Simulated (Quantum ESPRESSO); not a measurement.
# Electron bands of 1T-PbI₂, 1 layer

1T-PbI₂, 1 layer, with a = 4.665 Å in the plane. The plot shows bands calculated in Quantum ESPRESSO with the PBE functional. Dots are the computed points. Zero is the top of the valence band.

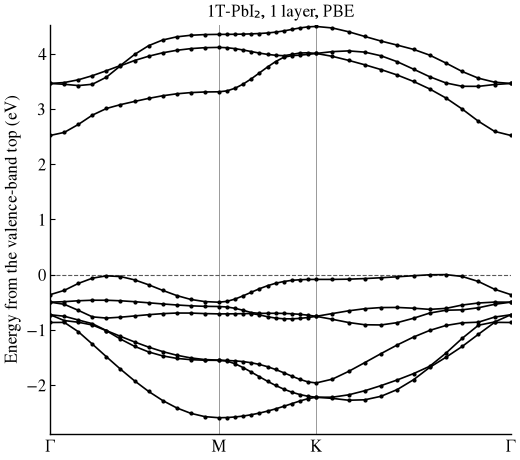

**Where on the path does the valence band peak?** Between Γ and K (about 33 % of the way from Γ).

**Where does the lowest empty state lie?** At Γ.

**Is the gap on this path direct, and how large is it?** Indirect, 2.52 eV; the smallest vertical gap is 2.86 eV.

PBE as a rule gives too small a gap, so the measured one is probably larger. Spin–orbit coupling is left out.

Measured cost of this study's runs, whether or not they are used above (Quantum ESPRESSO's pw.x, PBE, PbI2, 3 atoms, cutoff 40 Ry), all on 4 MPI ranks of Arm Neoverse V1, shared host:

| run | k-mesh | wall time |
| --- | --- | --- |
| SCF | 6×6×1 | 17 s |
| bands at fixed density | – | 39 s |

Each time is that of one step. Some steps read the files of earlier runs, which need not all be listed here.

[This study's Quantum ESPRESSO runs used version 7.5.]
